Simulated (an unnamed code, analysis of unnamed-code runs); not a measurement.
**SiC (F-43m):H_C (+1), local modes and isotope shifts**

Which modes are local to H_C in SiC (F-43m), and how do they shift with mass?

Method: plane-wave PAW DFT, PBE; finite-displacement force constants among the atoms nearest to a defect, the others at rest; PAW set soft_1, in the unnamed code.

## Step 1: Set-up

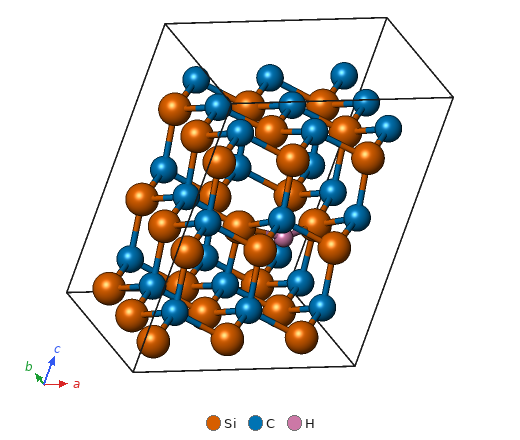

Start, viewed from a free direction; silicon orange, carbon blue, hydrogen pink.

The cell holds 54 atoms: 27 Si, 26 C and 1 H. Its edges and angles: a = 9.290 Å, b = 9.290 Å, c = 9.290 Å, α = 60.0°, β = 60.0°, γ = 60.0°. It derives from SiC (space group F-43m). Nearest the centre at fractional (0.417, 0.417, 0.417): H28 at 1.63 Å, Si45 at 1.98 Å, Si27 at 1.98 Å, Si33 at 1.99 Å, Si29 at 1.99 Å, C46 at 3.07 Å, C10 at 3.07 Å, C32 at 3.09 Å. The cell carries charge +1.

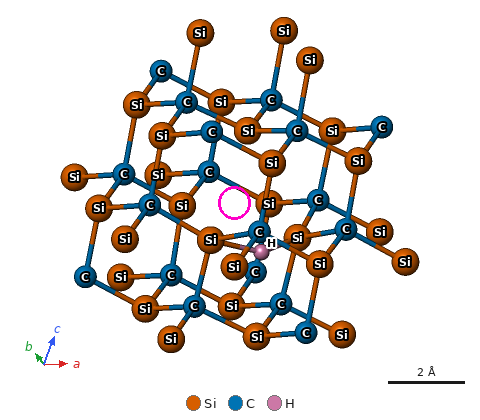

The atoms within 5 Å of the centre. A ring marks the centre wherever it is empty.

The cell's shortest repeat is 9.3 Å.

## Step 2: Vibrational modes, charge +1

Forces under small displacements give the force constants. A mode that lives on the defect needs only the atoms around it, at up to six displacements each.

The 9 atoms nearest to the defect's light atom are displaced in turn, the others stay at rest.

phon.qp1/input.yaml reads:

```yaml
crystal:
  lattice:
    - [0.0, 6.56908479, 6.56908479]
    - [6.56908479, 0.0, 6.56908479]
    - [6.56908479, 6.56908479, 0.0]
  atoms:
    - { symbol: Si, position: [-0.00445324714, 0.0034723753, 0.00355374334] }
    - { symbol: C, position: [0.08020462879, 0.08641736471, 0.08649702534] }
    - { symbol: Si, position: [-0.00027080935, 0.00166756836, 0.33630130038] }
    - { symbol: C, position: [0.08043228056, 0.08488141235, 0.42040379753] }
    - { symbol: Si, position: [-0.00349062208, 0.00252969133, 0.67060939929] }
    - { symbol: C, position: [0.07927742011, 0.08583295543, 0.75413836649] }
    - { symbol: Si, position: [-0.00026970876, 0.33622710279, 0.00173721387] }
    - { symbol: C, position: [0.08043871148, 0.42032646255, 0.08494937641] }
    - { symbol: Si, position: [-0.00113084712, 0.33418982352, 0.33425748651] }
    - { symbol: C, position: [0.08419643285, 0.41829640398, 0.41836195989] }
    - { symbol: Si, position: [-0.00287764264, 0.33463007353, 0.66893263366] }
    - { symbol: C, position: [0.08152640954, 0.41958398694, 0.75032950407] }
    - { symbol: Si, position: [-0.00348946575, 0.6705309611, 0.0026055163] }
    - { symbol: C, position: [0.079280812, 0.75406204314, 0.08590658997] }
    - { symbol: Si, position: [-0.00288485203, 0.66887200826, 0.33470411009] }
    - { symbol: C, position: [0.08152241992, 0.75026508416, 0.41965881918] }
    - { symbol: Si, position: [-0.00317647018, 0.66992801974, 0.67000407257] }
    - { symbol: C, position: [0.08040299019, 0.75263938194, 0.75271471605] }
    - { symbol: Si, position: [0.32910585495, 0.00391324568, 0.00401417451] }
    - { symbol: C, position: [0.41303016712, 0.0864148186, 0.08649097269] }
    - { symbol: Si, position: [0.32845417314, 0.00166954025, 0.33629327478] }
    - { symbol: C, position: [0.41109205198, 0.08028333885, 0.42403505] }
    - { symbol: Si, position: [0.32791486572, 0.00087251456, 0.67122600845] }
    - { symbol: C, position: [0.41541134767, 0.08494860999, 0.75037829618] }
    - { symbol: Si, position: [0.32845814533, 0.33622248964, 0.00172926547] }
    - { symbol: C, position: [0.41109366624, 0.42394893557, 0.08033271449] }
    - { symbol: Si, position: [0.33680323572, 0.32579697326, 0.32584156781] }
    - { symbol: H, position: [0.54060889566, 0.29245287881, 0.29245725694] }
    - { symbol: Si, position: [0.32752793635, 0.33251215053, 0.67858131778] }
    - { symbol: C, position: [0.41472942445, 0.41957809211, 0.75031902012] }
    - { symbol: Si, position: [0.32792535317, 0.67111571602, 0.00095912875] }
    - { symbol: C, position: [0.41541735526, 0.75025141019, 0.0850612455] }
    - { symbol: Si, position: [0.32752191081, 0.67851227892, 0.33261352104] }
    - { symbol: C, position: [0.4147252614, 0.75026748993, 0.41965323274] }
    - { symbol: Si, position: [0.3294122443, 0.66992496165, 0.66999883037] }
    - { symbol: C, position: [0.41346199906, 0.75249061024, 0.75257118174] }
    - { symbol: Si, position: [0.66358192855, 0.00346281386, 0.00354722533] }
    - { symbol: C, position: [0.74540585976, 0.08762392541, 0.08771124184] }
    - { symbol: Si, position: [0.66333455136, 0.00282041615, 0.33666132341] }
    - { symbol: C, position: [0.75072084791, 0.08029157526, 0.4240389522] }
    - { symbol: Si, position: [0.66613729212, 0.00087099603, 0.67122210887] }
    - { symbol: C, position: [0.74690908769, 0.0858277751, 0.75413352179] }
    - { symbol: Si, position: [0.66334243227, 0.33657314101, 0.00287849964] }
    - { symbol: C, position: [0.75073386097, 0.42394008083, 0.08036395518] }
    - { symbol: Si, position: [0.6776999824, 0.32580308991, 0.32588315069] }
    - { symbol: C, position: [0.745344981, 0.41830484726, 0.41836281338] }
    - { symbol: Si, position: [0.66549268444, 0.33462554605, 0.66892292065] }
    - { symbol: C, position: [0.74766704169, 0.41916700566, 0.75166440733] }
    - { symbol: Si, position: [0.66614750593, 0.67111168575, 0.00096295479] }
    - { symbol: C, position: [0.74690776978, 0.75405456219, 0.08590535146] }
    - { symbol: Si, position: [0.66548488348, 0.66886603422, 0.33470023326] }
    - { symbol: C, position: [0.74766029698, 0.75159974407, 0.41924600926] }
    - { symbol: Si, position: [0.66410290765, 0.66893700799, 0.66901651215] }
    - { symbol: C, position: [0.74763290197, 0.75248625803, 0.75257146788] }
  host:
    repeats: [3, 3, 3]
    atoms:
      - { symbol: Si, position: [0.0, 0.0, 0.0] }
      - { symbol: C, position: [0.25, 0.25, 0.25] }
total_charge: 1
basis:
  ecutwfc: 420
  xc_grid: 2
hamiltonian:
  xc: pbe
  pseudopotentials: { kind: paw, paw: { folder: soft_1 } }
kpoints:
  mp_grid: { grid: [1, 1, 1] }
scf:
  occupations: { method: fermi_dirac, width: 0.01 }
  max_iter: 60
output: {}
checkpoint:
  read: "../qp1.relax_smeared.run"
  write: "../phon.qp1.run"
  compress: false
  write_wavefunctions: false
  write_every: 100000
phonons:
  supercell: [1, 1, 1]
  displaced_sites: [21, 25, 26, 27, 38, 39, 42, 43, 44]
```

Launch:

```console
$ dft run input.yaml --threads 4 --pin off --max-ram 7536MiB --backend cpu --events-out ev --progress --plain --runs-dir out
```

Numbers of over 12 decimals in the logs are rounded to 6 here.

Log:

```text
[... repeated set-up lines and file paths are left out, and long positions are rounded to six places ...]
Engine: dft, aarch64-unknown-linux-gnu
Pseudopotentials: kind: paw
Pseudopotential: Si, paw, valence charge 4, recommended cutoff 420 eV (normal), soft_1/Si.paw
Pseudopotential: C, paw, valence charge 4, recommended cutoff 420 eV (normal), soft_1/C.paw
Pseudopotential: H, paw, valence charge 1, recommended cutoff 420 eV (normal), soft_1/H.paw
Functional definition: PBE
  parameter kappa = 0.804
  parameter beta = 0.066725
  exchange = pbe_x(kappa = kappa, mu = beta*pi^2/3)
  correlation = pbe_c(beta = beta)
Crystal: 54 atoms, lattice volume = 566.950 Å³
Basis set: ecut = 420 eV, 11017 PW (Γ), exchange–correlation on 128×128×128 points (8 copies of the dense FFT grid, shifted against one another)
Bands: 160, of which v1, the nominal top of the filled ones, is band 106 counted from 1 (105 counted from 0)
Symmetry: 1 space group operations
k-points: 1
Non-local potential: Si, projectors of the file, l = 0: 2, l = 1: 2, l = 2: 1
Non-local potential: C, projectors of the file, l = 0: 2, l = 1: 2, l = 2: 1
Non-local potential: H, projectors of the file, l = 0: 2, l = 1: 1
PAW form: soft (Blöchl's): semilocal exchange-correlation on the pseudo side does not see the compensation charge
PAW one-centre angular grid: Si, 110 points (default); XC on 64 Gauss nodes
PAW one-centre angular grid: C, 110 points (default); XC on 64 Gauss nodes
PAW one-centre angular grid: H, 110 points (default); XC on 64 Gauss nodes
Initial density: read from a saved state, or passed on in memory by an earlier SCF of this step, an earlier step, the calling program or the single point that the run made first
Initial wavefunctions: those read from a saved state, or passed on in memory by an earlier step or the calling program
Functional: x = pbe(κ = 0.804, μ = 0.219515), c = pbe(β = 0.066725)
iter 1 solved again at ethr=5.51e-12 eV; its pass at ethr=3.10e-3 eV (dr2=1.17e-8 eV) is discarded
SCF iter   1: F=—  HF=-23712.913641 eV  |F-HF|=—  |Δ(HF+E_count)|=         —  Δρ=1.32e-6  dr2=1.16e-8  ethr=5.51e-12  ⟨swp⟩=3.0  Hψ=460  notcnv=0
preconditioner: auto → Resta (q_TF=auto, 2.316 Å⁻¹)  ε∞=5.1  [insulator: Δε(μ)=2.141 eV  Ē_g=11.214 eV  σ=0.010 eV  W_gap=1.00  n_scr=112 (ndim 8)  ℏωp=22.7 eV  f_vac=0.000  D(μ)=0.00/eV (n_scr^D=0)  ε∞_Penn≈5.1]
SCF iter   2: F=—  HF=-23712.913641 eV  |F-HF|=—  |Δ(HF+E_count)|=  7.89e-10  Δρ=7.57e-7  dr2=3.91e-9  ethr=5.48e-12  ⟨swp⟩=3.0  Hψ=256  notcnv=0
SCF iter   3: F=—  HF=-23712.913641 eV  |F-HF|=—  |Δ(HF+E_count)|=   1.26e-9  Δρ=2.62e-7  dr2=5.66e-10  ethr=1.84e-12  ⟨swp⟩=3.0  Hψ=267  notcnv=0
SCF iter   4: F=-23712.913641 eV  HF=-23712.913641 eV  |F-HF|=3.64e-12  |Δ(HF+E_count)|=  7.64e-11  Δρ=3.75e-8  dr2=6.49e-12  ethr=1.00e-12  ⟨swp⟩=3.0  Hψ=594  notcnv=0
SCF 1 converged in 4 iterations: F = -23712.913641 eV  dr2 = 6.49e-12
[...]
SCF 2 converged in 8 iterations: F = -23712.913587 eV  dr2 = 9.10e-13
[...]
SCF 3 converged in 5 iterations: F = -23712.913585 eV  dr2 = 4.12e-12
[...]
SCF 4 converged in 8 iterations: F = -23712.913575 eV  dr2 = 8.49e-13
[...]
SCF 5 converged in 6 iterations: F = -23712.913574 eV  dr2 = 1.15e-12
[...]
SCF 6 converged in 8 iterations: F = -23712.913566 eV  dr2 = 8.16e-13
[...]
SCF 7 converged in 6 iterations: F = -23712.913583 eV  dr2 = 1.15e-12
[...]
SCF 8 converged in 8 iterations: F = -23712.913580 eV  dr2 = 6.21e-13
[...]
SCF 9 converged in 5 iterations: F = -23712.913566 eV  dr2 = 1.62e-12
[...]
SCF 10 converged in 8 iterations: F = -23712.913569 eV  dr2 = 4.16e-13
[...]
SCF 11 converged in 5 iterations: F = -23712.913563 eV  dr2 = 1.68e-12
[...]
SCF 12 converged in 8 iterations: F = -23712.913566 eV  dr2 = 4.40e-13
[...]
SCF 13 converged in 5 iterations: F = -23712.913567 eV  dr2 = 1.72e-12
[...]
SCF 14 converged in 8 iterations: F = -23712.913581 eV  dr2 = 6.43e-13
[...]
SCF 51 converged in 5 iterations: F = -23712.913565 eV  dr2 = 2.31e-12
[...]
SCF 52 converged in 8 iterations: F = -23712.913566 eV  dr2 = 4.40e-13
[...]
SCF 53 converged in 5 iterations: F = -23712.913567 eV  dr2 = 2.15e-12
[...]
SCF 54 converged in 8 iterations: F = -23712.913570 eV  dr2 = 4.37e-13
[...]
SCF 55 converged in 5 iterations: F = -23712.913563 eV  dr2 = 2.20e-12
SCF converged after 4 iterations
Free energy (F): -23712.913641 eV
Harris-Foulkes:  -23712.913641 eV  (|F-HF|=3.64e-12)
Internal energy: -23712.913641 eV  (E = F + TS)
E sigma→0 (E₀):  -23712.913641 eV
Fermi energy:    10.575663 eV
--- Per-component energies (eV) ---
  E_band       = 736.281123
  E_kinetic    = 3528.644563
  E_local      = -2706.197712  (includes V_loc(G=0)·N_el)
  E_nonlocal   = 1177.296356
  E_hartree    = 924.580016
  E_xc         = -2795.481440
  E_vxc        = -2863.556402  (∫ρ·V_xc dr)
  E_paw        = -16416.722743  (= ΣΔE_a)
  E_vpaw       = -249.065933  (= ΣTr[D̂ρ^β])
  E_aug_tail   = 0.000228  (compensation charges beyond the density's cutoff)
  E_ewald      = -7425.032909
  E_smearing   = -0.000000  (= −TS)
  E_closure    = 0.000000  (closes the sum)
  E_deformation_potential = 17.636177  (in the stress; not in F)
  Σ components = -23712.913641   (vs F -23712.913641, Δ=0.00e0)
--- Forces (eV/Å), atoms counted from 1 ---
  atom   1  Si     0.00339812    -0.00097240    -0.00046601
  atom   2  C     -0.00047054     0.00091785     0.00078150
  [... 7 atoms left out ...]
  atom  10  C     -0.00079728     0.00005075     0.00091586
  [... 13 atoms left out ...]
  atom  24  C      0.00043189    -0.00001337    -0.00038360
  [... 2 atoms left out ...]
  atom  27  Si     0.00049539     0.00025075    -0.00328504
  atom  28  H     -0.00052960     0.00071251    -0.00074679
  atom  29  Si    -0.00500416     0.00266055    -0.00057101
  [... 2 atoms left out ...]
  atom  32  C      0.00105227    -0.00180352     0.00194240
  atom  33  Si    -0.00695429    -0.00199496     0.00220509
  atom  34  C      0.00247030     0.00212730    -0.00126464
  [... 10 atoms left out ...]
  atom  45  Si     0.00036258     0.00084241     0.00174065
  atom  46  C     -0.00246019    -0.00201273    -0.00274557
  [... 8 atoms left out ...]
  max |Σ_I F_I| component: 8.94e-7 eV/Å
--- Band table (eV) ---
  k-point 0: bands = ["-6.0065", "-4.1033", "-4.0723", "-4.0632", [... 152 left out ...] "16.8584", "16.9140", "16.9816", "17.0380"]
--- Phonons: 54 displaced members + reference (amplitude 0.0025 Å, Σ member SCF iterations 356) ---
  symmetry images taken by strict's conditions (phonons.symmetry_images: auto; settled by no image being taken that strict refuses)
  force constants formed among 9 of 54 sites (C 21, C 25, Si 26, H 27, Si 38, C 39, Si 42, C 43, Si 44); the other 45 at rest. The modes move the named sites alone.
  the frequencies, the zero-point energy and the sums are of the block with the acoustic sum rule laid on its rows. Row sums over every site: 1.6e-4 eV/Å² at the most
  transpose residual: 7.8e-5 eV/Å²
  largest component of a force at the reference: 3.7e-3 eV/Å on a named site, 7.0e-3 eV/Å on a site at rest
  frequencies among the named sites at Γ of the cell (cm⁻¹): 262.74 331.03 340.93 347.64 359.18 371.47 386.85 428.10 451.56 453.07 455.82 501.00 687.53 689.20 692.21 695.28 733.83 743.14 746.33 756.27 772.02 777.63 799.51 804.04 858.13 1144.91 1800.69
  unstable modes among the named sites: 0
  frequencies as built, with no sum rule (cm⁻¹): 262.74 331.03 340.93 347.64 359.18 371.47 386.85 428.10 451.56 453.06 455.82 501.00 687.53 689.20 692.21 695.29 733.83 743.14 746.33 756.27 772.02 777.64 799.51 804.04 858.13 1144.90 1800.69
  zero-point energy: 1.078050 eV/cell   skipped modes (ω ≤ 0): 0
  not written: the harmonic force-constant file, the file of eigenvectors (these modes' are written with the force constants), the density of states and the dispersion, which are of every site
```

Elapsed: 1.9 min, on 4 threads of Arm Neoverse V1, shared host; peak memory 0.66 GiB; 7.2 min of CPU time.

Frequencies (cm⁻¹): 263, 331, 341, 348, 359, 371, 387, 428, 452, 453, 456, 501, 688, 689, 692, 695, 734, 743, 746, 756, 772, 778, 800, 804, 858, 1145, 1801.

The highest modes, neighbours within 0.3 cm⁻¹ together, with the atoms that hold the largest share of the mass-weighted motion:

```csv
mode (cm⁻¹),modes,mostly on,share
1801,1,H28,0.97
1145,1,H28,0.92
858,1,4 C atoms,0.63
804,1,4 C atoms,0.78
800,1,4 C atoms,0.80
778,1,4 C atoms,0.89
772,1,4 C atoms,0.95
756,1,4 C atoms,0.85
746,1,4 C atoms,0.83
743,1,4 C atoms,0.86
734,1,4 C atoms,0.88
695,1,4 C atoms,0.79
```

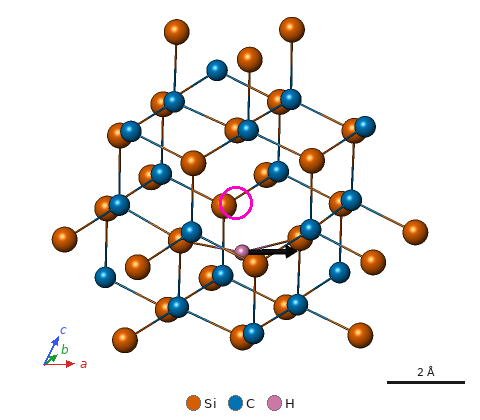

Displacements in the mode at 1801 cm⁻¹; arrows are exaggerated. A ring marks the centre wherever it is empty.

The same force constants with one atom's mass changed (harmonic; one of equivalent atoms and modes; a selection: the three modes with most weight on each atom were tried, and rows pass where the shift fits the atom's share). 0.113 u is the muon, whose zero-point motion makes the harmonic value poor.

```csv
atom,mass (u),new mass (u),mode (cm⁻¹),with the new mass (cm⁻¹),old over new
H28,1.008,0.113,1801,5311,0.339
H28,1.008,2.014,1801,1293,1.392
H28,1.008,2.014,1145,869,1.317
H28,1.008,3.016,1801,1078,1.671
Si27,28.085,29.974,341,336,1.016
Si27,28.085,29.974,331,327,1.013
Si27,28.085,29.974,263,258,1.016
```

## Step 3: Summary of results

| Quantity | Value |
| --- | --- |
| atoms displaced | 9 |
| highest modes | 1801, 1145, 858, 804 cm⁻¹ |
| highest mode lies on | H28, share 0.97 |

**Reading.** The highest mode among the displaced atoms lies at 1801 cm⁻¹, with a share of 0.97 on H28. More than 3 % above the host's highest zone-centre mode (944 cm⁻¹, from a linear-response run of the host's unit cell, which may be at another functional or a lower cutoff, so it is good to some per cent) lie 1801 cm⁻¹ (H28), 1145 cm⁻¹ (H28). A mode above the host's spectrum can't spread into the crystal, and holding atoms can only lower the highest mode, so that one is local unless the host has higher modes off the zone centre. In the relaxed cell the nearest neighbours of H28 are Si27 at 1.64 Å, Si45 at 1.64 Å and Si43 at 2.24 Å. Deuterium moves the 1801 cm⁻¹ mode to 1293 cm⁻¹, a ratio of 1.392 against √2 = 1.414 for a hydrogen on a fixed wall. These values are harmonic: anharmonicity lowers a free stretch of hydrogen by some per cent, and for hydrogen in a short hydrogen bond or a bridge it is much larger. Limits: harmonic modes at zero temperature, the far atoms held, one cell of 54 atoms sampled at the zone centre, and PBE's own bond lengths, which move frequencies by a few per cent.

[Logs are printed without paths, hosts, clocks, repeated set-up lines and the standing remarks that a program may print on its own settings, such as how far it seeks lower states.]

[Hosts, paths, dates, database ids (printed as entryN), source tags and the programs' standing remarks are cut or masked in the printed files.]

[For some hosts the program warned that the k-mesh of the response run may be too coarse for force constants and the static dielectric constant; such warnings are not shown here.]
